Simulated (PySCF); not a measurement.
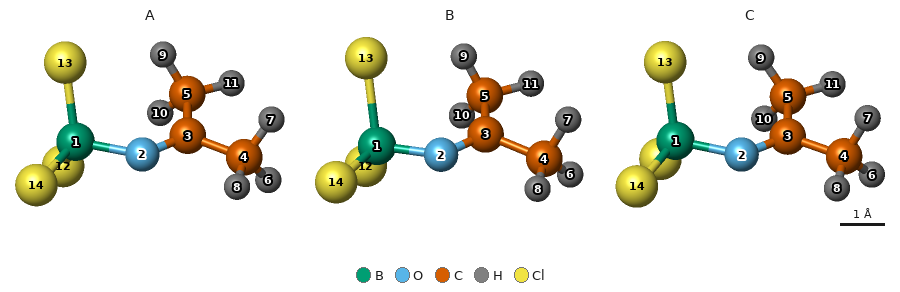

3 geometries from one relaxation of C3H6BCl3O, in shuffled order. A ball-and-stick model, seen from a free direction.

The start comes from GFN2-xTB. Its atoms were then displaced at random by about 0.03 Å.

All numbers below come from PBE0-D3(BJ)/def2-SVP geometry optimisation, gas phase (PySCF). 

Put them in the order of the run, from the start to the converged end.

Answer. B, C, A. They are steps 0, 3, 14, at +76.8 kJ/mol, +2.76 kJ/mol relative to the last. The energy falls by 76.8 kJ/mol in 14 geometry steps. H6 moves most after the best rigid fit: 0.13 Å. By element the largest moves are H 0.13 Å, Cl 0.11 Å, B 0.10 Å, C 0.09 Å, O 0.04 Å. Some distances before and after: B1–Cl13 2.031 → 1.835 Å, C4–H6 0.996 → 1.103 Å, B1–O2 1.516 → 1.581 Å, B1–Cl14 1.756 → 1.805 Å. Among the angles between lasting bonds that change: C3–C4–H6 117.4° → 108.8°, Cl12–B1–Cl14 118.9° → 113.0°, H7–C4–H8 105.0° → 110.7°.

Run time: the PBE0-D3(BJ)/def2-SVP geometry optimisation behind this (14 atoms in its input) needed 6.4 min on one thread of AMD EPYC, with a peak memory of 0.63 GiB. The host was shared with other jobs, which can slow a run.
